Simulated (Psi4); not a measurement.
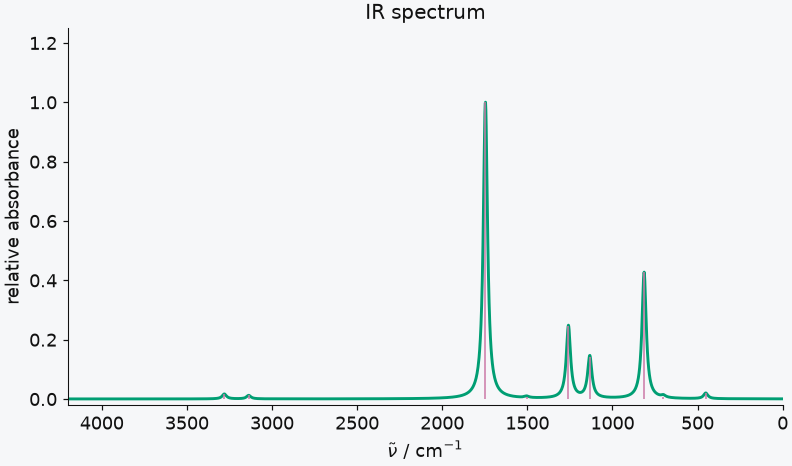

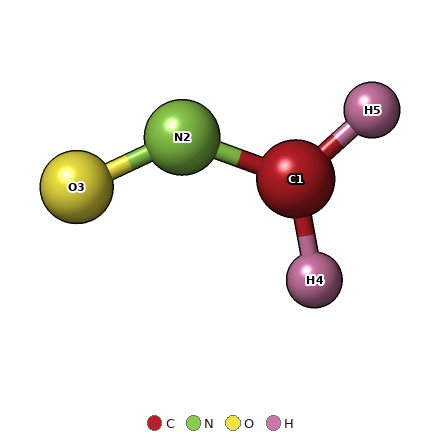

Infrared spectrum of CH₂NO, SMILES C=N[O], doublet. Unscaled harmonic wavenumbers and double-harmonic intensities, B3LYP/6-31G(d,p) with Psi4 1.11, at a geometry relaxed at this level, isolated molecule. Lorentzian lines of 30 cm⁻¹ full width. Close modes add up in the curve.

Which lines are the most intense?

1746.4 cm⁻¹ (137.2 km/mol), 814.0 cm⁻¹ (58.4 km/mol) and 1258.6 cm⁻¹ (33.6 km/mol).

Which is the highest mode?

3280.3 cm⁻¹ (2.3 km/mol).

Known limits of this run: double-zeta basis.

The Psi4 run behind this (5 atoms in its input) took 1.8 min of wall time on one thread of Intel Xeon Platinum 8559C (Emerald Rapids). The command was `psi4 -i input.inp -o input.out -n 1`. The host was shared with other jobs.
